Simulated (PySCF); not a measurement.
## Electronic structure of C$_{2}$H$_{10}$N$_{2}$O$_{2}$Si in real space

Input file:

```
{"job": {"kind": "nmr", "xc": "PBE0", "basis": "pcSseg-1"}, "charge": 0, "multiplicity": 1}
C     -2.388634    -0.498192    -0.122827
N     -0.975863    -0.741233    -0.301280
Si     0.240567     0.470767    -0.126014
N     -0.208500     1.931554    -0.935883
O      0.479924     0.812554     1.452105
O      1.646922    -0.088685    -0.721643
C      2.483361    -1.039244    -0.124951
H     -2.866596    -0.114026    -1.032172
H     -2.893132    -1.421547     0.172938
H     -2.523482     0.241313     0.662842
H     -0.814296    -1.435003    -1.016080
H      0.418721     2.714847    -0.844467
H     -0.496563     1.854160    -1.896890
H     -0.235423     1.187293     1.956809
H      2.013417    -2.025029    -0.129394
H      2.703999    -0.761405     0.906408
H      3.408581    -1.076093    -0.701067
```

Launched as:

```sh
OMP_NUM_THREADS=1 python probes_run.py task.json out
```

Geometry: GFN2-xTB.

Level of theory: PySCF, PBE0/pcSseg-1, SCF density, gas phase, non-relativistic.

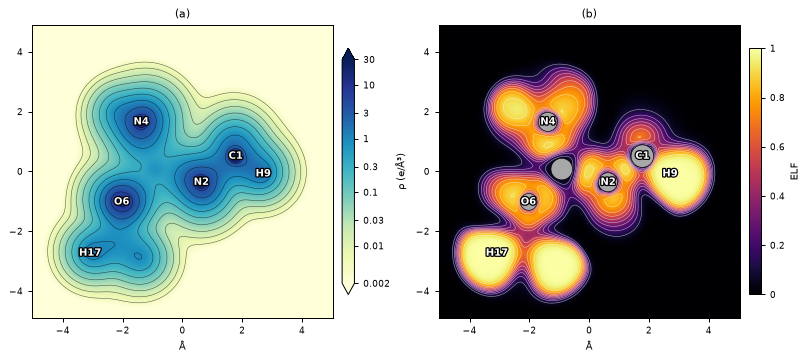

Figure 1. (a) total electron density; (b) ELF on the plane of atoms N2, C1 and H9. Grey discs cover the atomic cores in the ELF map.

> What does the map show?

The section cuts through C, N, O and H sites. C–N (1.44 Å): ρ at the midpoint is about 1.9 e/Å³; the ELF peaks at about 0.90 between the atoms; localised, covalent bonding. C–H (1.09 Å): ρ is about 2 e/Å³ halfway; the ELF climbs to about 1 towards the hydrogen, as it does in any bond to H; a covalent bond by its length. The ELF also peaks beside O6 and N4, away from the bonds: lone-pair regions.

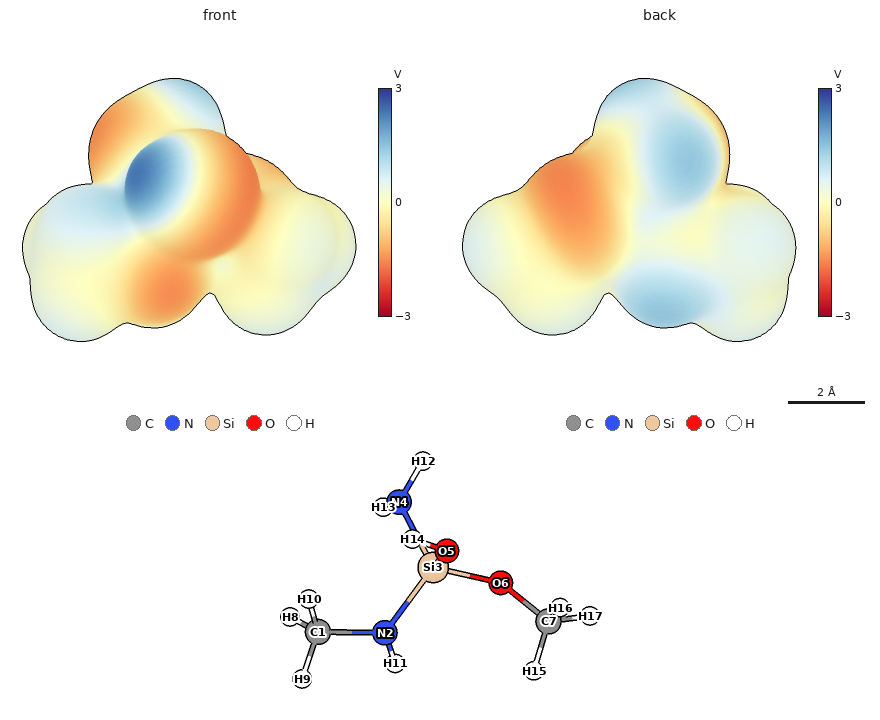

Figure 2. The electrostatic potential painted on the density surface at 0.002 e/bohr³, seen from the front and from behind; the colour scale runs from red (negative) to blue (positive). The bare structure is drawn below in the same view.

> Which sites attract a positive test charge, and which a negative one?

A positive charge is drawn to the negative regions and a negative charge to the positive ones. The most negative region (about −1.6 V) lies over O5 and O6, the most positive (about +2.2 V) over H14.

> What dipole moment does the calculation give?

Its dipole moment is 1.27 D.

Run time: the PBE0/pcSseg-1 NMR shielding run behind this (17 atoms in its input) took 56 s of wall time on one thread of Arm Neoverse N1, with a peak memory of 0.8 GiB. The host was shared with other jobs.
